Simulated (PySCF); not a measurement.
## Electronic structure of C$_{5}$H$_{14}$N (charge +1) in real space

```xyz
20

C    -1.6419    0.8881   -1.2891
C    -1.8498   -0.4563   -0.5920
C    -0.9667   -0.7010    0.6358
C     0.5153   -0.8742    0.3208
N     1.1559    0.4370    0.0249
C     2.5502    0.3331   -0.4424
H    -0.7542    0.9019   -1.9261
H    -2.4826    1.0792   -1.9513
H    -1.6086    1.7066   -0.5716
H    -1.7049   -1.2644   -1.3104
H    -2.8861   -0.5088   -0.2582
H    -1.3079   -1.6181    1.1164
H    -1.1020    0.1062    1.3595
H     0.6405   -1.5203   -0.5503
H     1.0392   -1.3265    1.1649
H     0.5673    0.9010   -0.6892
H     1.1194    1.0162    0.8718
H     3.1531   -0.1889    0.2984
H     2.9714    1.3230   -0.6060
H     2.5874   -0.2232   -1.3770
```

Geometry: GFN2-xTB.

Theory: PySCF, CAM-B3LYP/def2-SVPD, SCF density, gas phase.

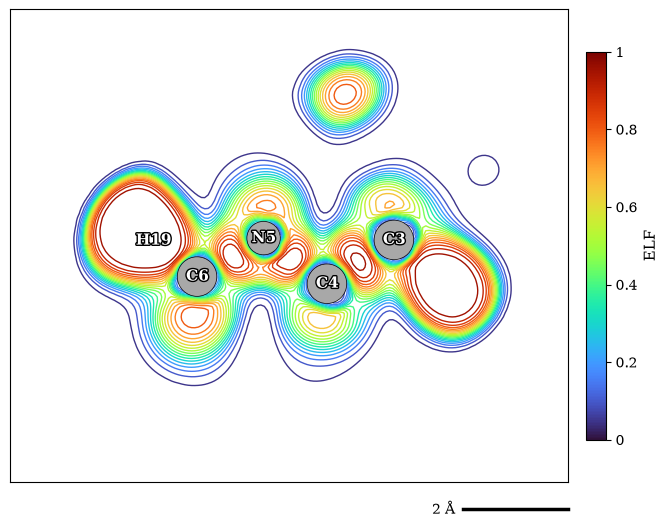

Figure 1. Electron localisation function on the plane of atoms C3, C4 and N5. Grey discs cover the atomic cores.

Question: Read the bonding off the picture.

Answer:
- The plane passes through C, N and H nuclei.
- C–N (1.47 Å): the ELF peaks at about 0.95 between the atoms; a covalent bond.
- C–C (1.52 Å): the ELF peaks at about 0.95 between the atoms (a covalent bond).
- C–H (1.09 Å): the ELF climbs to about 1 towards the hydrogen, as it does in any bond to H (a covalent bond by its length).

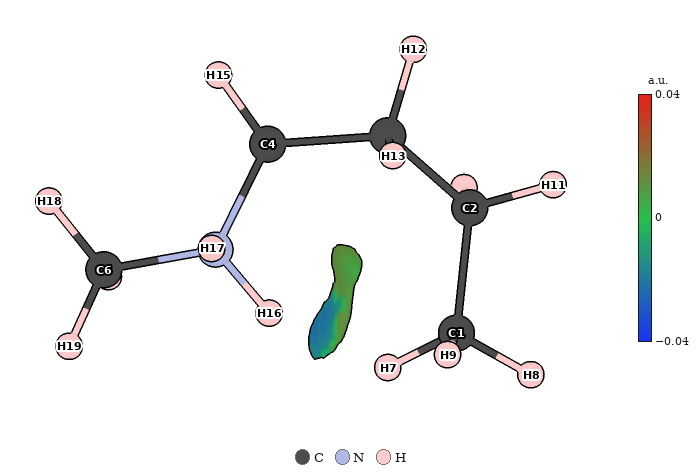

Figure 2. Non-covalent interaction (NCI) plot: the surface where the reduced density gradient is 0.6, for densities under 0.05 a.u., coloured by sign(λ₂)ρ; seen across its widest extent.

Question: Identify the weak interactions.

Answer: H16···C1 (2.3 Å): a weak contact, attractive (blue-green) on one side and crowded (olive to red) on the other.

Timing: a run of the TDDFT CAM-B3LYP/def2-SVPD calculation behind this (20 atoms in its input) needed 73 s of wall time on one thread of Intel Xeon Platinum 8259CL, with a peak memory of 1.1 GiB. The host was shared, so the time is rough.
